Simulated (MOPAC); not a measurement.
# PM6-D3H4 run of CH5AlOSi (SMILES [CH2]1O[SiH2][AlH]1)

What is the adiabatic ionisation energy of CH5AlOSi at PM6-D3H4? 

The calculation is run with MOPAC 23.2.5.

12 further runs of the same task are left out: 1 that didn't finish, 11 set aside as unsound or not needed.

**1. The molecule**

CH5AlOSi: 9 atoms, total charge 0, spin state singlet. SMILES: `[CH2]1O[SiH2][AlH]1`. All atoms were displaced at random from a relaxed shape. The run starts from this shape.

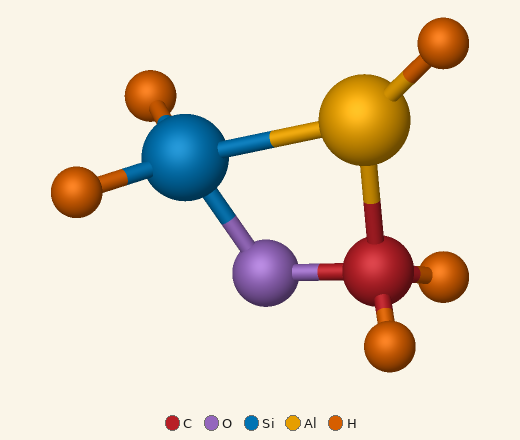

Viewed from a chosen angle; carbon red, oxygen purple, silicon blue, aluminium amber, hydrogen orange.

**2. A geometry optimisation at PM6-D3H4**

Input file input.mop:

```
DISP GNORM=0.02 GRADIENTS MULLIK SINGLET CYCLES=300 EF PM6-D3H4 AUX(PRECISION=6) THREADS=1
CH5AlOSi

C     -0.296662 1     1.020639 1    -0.650734 1
O      0.629545 1    -0.020765 1    -1.018900 1
Si     0.782778 1    -1.222520 1     0.152197 1
Al    -0.854100 1     0.287715 1     1.121699 1
H     -1.071470 1     1.094554 1    -1.418654 1
H      0.211230 1     1.981952 1    -0.645180 1
H      2.189233 1    -1.342030 1     0.611237 1
H      0.422657 1    -2.554366 1    -0.429112 1
H     -1.838968 1     0.712737 1     2.279043 1
```

Started as:

```console
mopac input.mop
```

input.out:

```text
MOPAC v23.2.5
PM6-D3H4 CALCULATION RESULTS
[...]
 *  GNORM      - EXIT WHEN GRADIENT NORM DROPS BELOW 0.020
[...]
           Empirical Formula: C H5 O Si Al  =     9 atoms
      MOLECULAR POINT GROUP   :   Cs
[...]
 CYCLE:     1 TIME:   0.012 TIME LEFT:  2.00D  GRAD.:   168.137 HEAT: -57.69617
[...]
 CYCLE:    57 TIME:   0.004 TIME LEFT:  2.00D  GRAD.:     0.020 HEAT: -98.55446
[...]
     SCF FIELD WAS ACHIEVED
[...]
                              SUM =        -98.55446 KCAL/MOL = FINAL HEAT OF FORMATION
          TOTAL ENERGY            =       -608.81297 EV
          ELECTRONIC ENERGY       =      -1736.02800 EV
          CORE-CORE REPULSION     =       1127.21503 EV
          COSMO AREA              =        123.07 SQUARE ANGSTROMS
          COSMO VOLUME            =        117.75 CUBIC ANGSTROMS
          GRADIENT NORM           =          0.01993          =       0.00664 PER ATOM
          IONIZATION POTENTIAL    =          9.264245 EV
          HOMO LUMO ENERGIES (EV) =         -9.264 -1.092
          NO. OF FILLED LEVELS    =         11
          MOLECULAR WEIGHT        =         88.1169         POINT GROUP:  C1
[...]
                             CARTESIAN COORDINATES
   1    C       -0.157932408     0.992341129    -0.604604821
   2    O        0.548755630    -0.091228952    -1.275555164
   3   Si        0.618181202    -1.023883797     0.164227767
   4   Al       -0.748323916    -0.001921420     1.144568425
   5    H       -1.042633879     1.233909678    -1.223411473
   6    H        0.525129348     1.852324065    -0.488151879
   7    H        1.859049182    -0.719221789     0.931339891
   8    H        0.473374746    -2.433626234    -0.220747238
   9    H       -1.737675914     0.787910354     2.079799765
           Empirical Formula: C H5 O Si Al  =     9 atoms
      MOLECULAR POINT GROUP   :   C1
[...]
              NET ATOMIC CHARGES AND DIPOLE CONTRIBUTIONS
  ATOM NO.   TYPE          CHARGE      No. of ELECS.   s-Pop       p-Pop       d-Pop
    1          C          -0.263114        4.2631     1.13507     3.12804
    2          O          -0.528362        6.5284     1.77603     4.75233
    3         Si           0.140261        3.8597     1.16565     1.81850     0.87559
    4         Al           0.402390        2.5976     1.09397     1.47197     0.03167
    5          H           0.151736        0.8483     0.84826
    6          H           0.148737        0.8513     0.85126
    7          H           0.014600        0.9854     0.98540
    8          H           0.013776        0.9862     0.98622
    9          H          -0.080024        1.0800     1.08002
 DIPOLE           X         Y         Z       TOTAL
 POINT-CHG.    -1.778    -0.008     4.335     4.685
 HYBRID         0.395     0.455    -1.791     1.890
 SUM           -1.383     0.447     2.544     2.930
[...]
 * JOB ENDED NORMALLY *
[...]
```

It took 0.32 s on 1 thread of Arm Neoverse N1, shared host.

Steps, from the record of the run:

```csv
step,energy from the first frame kept (eV),largest force (eV/Å)
0,0.0000,5.6173
3,-1.4327,1.4060
6,-1.6511,1.9411
9,-1.7325,0.1901
12,-1.7547,0.1587
15,-1.7592,0.0560
18,-1.7597,0.0246
21,-1.7599,0.0257
24,-1.7601,0.0194
27,-1.7625,0.1463
30,-1.7685,0.1125
33,-1.7716,0.0630
36,-1.7718,0.0087
39,-1.7718,0.0028
42,-1.7718,0.0019
45,-1.7718,0.0020
48,-1.7718,0.0009
51,-1.7718,0.0012
54,-1.7718,0.0007
56,-1.7718,0.0006
```

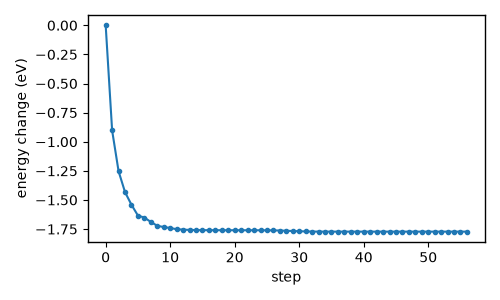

Energy along the run.

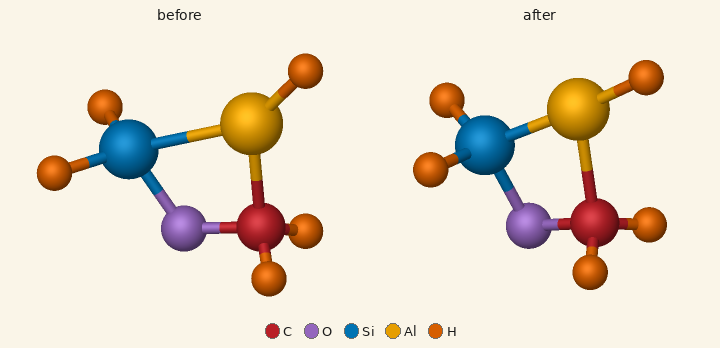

Before and after, at one scale.

After the run. Bond lengths: C1–O2 1.457 Å, O2–Si3 1.717 Å, C1–Al4 2.097 Å, Si3–Al4 1.968 Å, C1–H5 1.106 Å, C1–H6 1.104 Å, Si3–H7 1.490 Å, Si3–H8 1.469 Å, Al4–H9 1.574 Å. Some angles: C1–O2–Si3 92.1°, O2–C1–Al4 99.7°, O2–Si3–Al4 96.2°, C1–Al4–Si3 68.6°, O2–C1–H5 107.0°, O2–C1–H6 109.1°, Al4–C1–H5 110.2°, Al4–C1–H6 117.1°, O2–Si3–H7 110.7°, O2–Si3–H8 107.3°.

**3. The doublet cation: a structure relaxation at PM6-D3H4**

Input file calc.mop:

```
CHARGE=1 DOUBLET CYCLES=300 DISP UHF GNORM=0.05 PM6-D3H4 AUX(PRECISION=9) THREADS=1
job CH5AlOSi

C     -0.157932 1     0.992341 1    -0.604605 1
O      0.548756 1    -0.091229 1    -1.275555 1
Si     0.618181 1    -1.023884 1     0.164228 1
Al    -0.748324 1    -0.001921 1     1.144568 1
H     -1.042634 1     1.233910 1    -1.223411 1
H      0.525129 1     1.852324 1    -0.488152 1
H      1.859049 1    -0.719222 1     0.931340 1
H      0.473375 1    -2.433626 1    -0.220747 1
H     -1.737676 1     0.787910 1     2.079800 1
```

Started as:

```console
mopac calc.mop
```

calc.out (excerpt; [...] marks lines left out):

```text
MOPAC v23.2.5
PM6-D3H4 CALCULATION RESULTS
[...]
 *  GNORM      - EXIT WHEN GRADIENT NORM DROPS BELOW 0.050
[...]
           Empirical Formula: C H5 O Si Al  =     9 atoms
      MOLECULAR POINT GROUP   :   C1
[...]
 CYCLE:     1 TIME:   0.020 TIME LEFT:  2.00D  GRAD.:   158.750 HEAT:  106.9337
[...]
 CYCLE:    59 TIME:   0.008 TIME LEFT:  2.00D  GRAD.:     0.048 HEAT:  67.33922
[...]
     SCF FIELD WAS ACHIEVED
[...]
                              SUM =         67.33922 KCAL/MOL = FINAL HEAT OF FORMATION
          TOTAL ENERGY            =       -601.58633 EV
          ELECTRONIC ENERGY       =      -1714.03625 EV
          CORE-CORE REPULSION     =       1112.44992 EV
          COSMO AREA              =        132.15 SQUARE ANGSTROMS
          COSMO VOLUME            =        126.42 CUBIC ANGSTROMS
          GRADIENT NORM           =          0.04838          =       0.01613 PER ATOM
          IONIZATION POTENTIAL    =         13.612712 EV
          ALPHA SOMO LUMO (EV)    =        -13.613 -5.552
          BETA  SOMO LUMO (EV)    =        -15.239 -5.554
          NO. OF ALPHA ELECTRONS  =         11
          NO. OF BETA  ELECTRONS  =         10
          MOLECULAR WEIGHT        =         88.1169         POINT GROUP:  C1
[...]
                             CARTESIAN COORDINATES
[...]
              NET ATOMIC CHARGES AND DIPOLE CONTRIBUTIONS
  ATOM NO.   TYPE          CHARGE      No. of ELECS.   s-Pop       p-Pop       d-Pop
    1          C          -0.066830        4.0668     1.17102     2.89581
    2          O          -0.464721        6.4647     1.61526     4.84946
    3         Si           0.493102        3.5069     1.17299     1.67487     0.65903
    4         Al           0.711867        2.2881     1.14940     1.10571     0.03303
    5          H           0.181225        0.8188     0.81878
    6          H           0.182289        0.8177     0.81771
    7          H           0.003992        0.9960     0.99601
    8          H           0.005093        0.9949     0.99491
    9          H          -0.046018        1.0460     1.04602
 DIPOLE           X         Y         Z       TOTAL
 POINT-CHG.    -0.997    -0.945     2.449     2.808
 HYBRID         0.543     0.047    -0.835     0.997
 SUM           -0.454    -0.898     1.614     1.902
[...]
                    (S**2)  =    0.752557
[...]
 * JOB ENDED NORMALLY *
[...]
```

It took 0.4 s on 1 thread of Arm Neoverse N1, shared host.

Steps, from the record of the run:

```csv
step,energy from the first frame kept (eV),largest force (eV/Å)
0,0.0000,4.6386
3,-0.7152,2.5447
6,-0.9420,1.0449
9,-1.2930,1.2512
12,-1.5543,1.2506
15,-1.6733,0.2640
18,-1.6927,0.2346
21,-1.7067,0.2184
24,-1.7137,0.0934
27,-1.7158,0.0288
30,-1.7165,0.0187
33,-1.7167,0.0186
36,-1.7169,0.0045
39,-1.7169,0.0023
42,-1.7169,0.0017
45,-1.7169,0.0015
48,-1.7169,0.0033
51,-1.7170,0.0073
54,-1.7170,0.0050
57,-1.7170,0.0017
58,-1.7170,0.0012
```

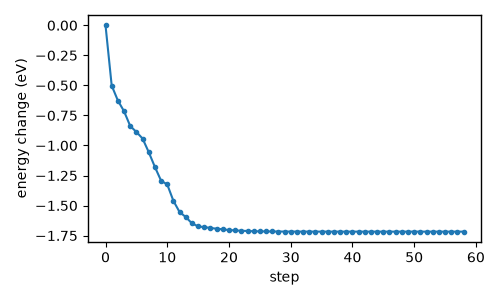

Energy along the run.

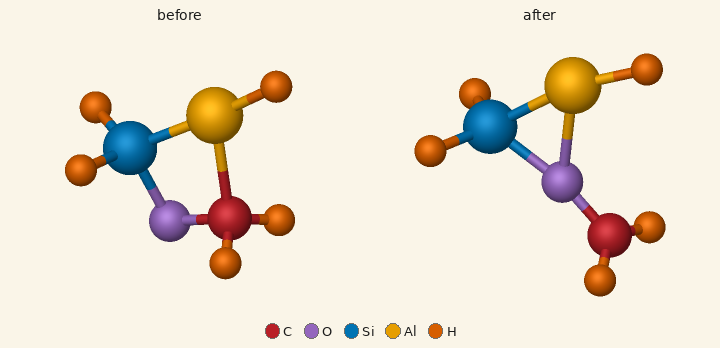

Before and after, at one scale.

After the run. Bond lengths: C1–O2 1.343 Å, O2–Si3 1.703 Å, Si3–Al4 1.989 Å, C1–H5 1.078 Å, C1–H6 1.078 Å, Si3–H7 1.471 Å, Si3–H8 1.472 Å, Al4–H9 1.569 Å. Some angles: C1–O2–Si3 167.6°, O2–Si3–Al4 67.4°, O2–C1–H5 115.0°, O2–C1–H6 114.7°, O2–Si3–H7 114.5°, O2–Si3–H8 114.0°, Al4–Si3–H7 115.7°, Al4–Si3–H8 115.3°, Si3–Al4–H9 166.7°, H5–C1–H6 130.3°.

**4. Outcome**

At PM6-D3H4:

| quantity | value |
| --- | --- |
| run 1, PM6-D3H4: total energy at the end | -22.37346 Eh |
| run 1, PM6-D3H4: dipole moment | 2.93 D |
| run 1, PM6-D3H4: HOMO energy | -9.26 eV |
| run 1, PM6-D3H4: LUMO energy | -1.09 eV |
| run 1, PM6-D3H4: HOMO–LUMO gap | 8.17 eV |
| run 1, PM6-D3H4: dispersion energy | -1.67 kJ/mol |
| run 1, PM6-D3H4: heat of formation | -98.6 kcal/mol |
| doublet cation: total energy at the end | -22.10789 Eh |
| doublet cation: HOMO energy (over α and β) | -13.61 eV |
| doublet cation: LUMO energy (over α and β) | -5.55 eV |
| doublet cation: dispersion energy | -2.40 kJ/mol |
| doublet cation: heat of formation | 67.3 kcal/mol |
| doublet cation: ⟨S²⟩ | 0.753 |
| adiabatic ionisation energy (to the doublet cation, no zero-point term) | 7.194 eV |

What this shows: The adiabatic ionisation energy (to the doublet cation, no zero-point term) is 7.19 eV (166 kcal/mol). The second species lost a bond as it relaxed, so this leads to another structure. The optimisation (run 1, PM6-D3H4) took 56 steps and changed the energy by -1.772 eV. The optimisation (doublet cation) took 58 steps and changed the energy by -1.717 eV. Bonds broke or formed on the way.
